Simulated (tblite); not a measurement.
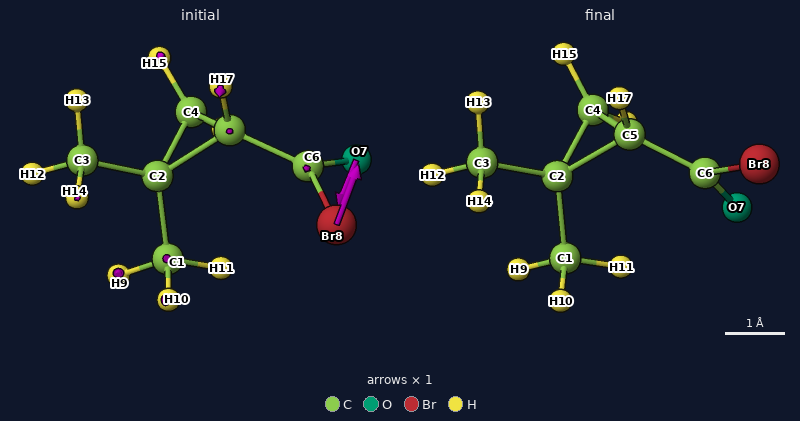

The structure of C6H9BrO before (left) and after (right) a relaxation, at one scale. The purple arrows give the displacements, at their true length.

The picture is a ball-and-stick view, seen face on.

Theory: GFN2-xTB geometry optimisation, gas phase in tblite. 

### What changed between the two?

The energy falls by 0.309 eV in 99 geometry steps. The atom that moves furthest after the best rigid fit is the Br atom (1.12 Å). By element the largest moves are Br 1.12 Å, O 0.88 Å, H 0.25 Å, C 0.13 Å. Near-neighbour distances that change, for instance: Br–C 1.915 → 1.995 Å, C–O 1.220 → 1.184 Å, C–C 1.509 → 1.483 Å, C–H 1.105 → 1.080 Å. Bond angles that change, for instance: C–C–Br 119.1° → 111.0°, C–C–O 123.3° → 131.1°, C–C–C 121.5° → 118.2°. Among other motions, torsion angles change about C–C by about 50°.
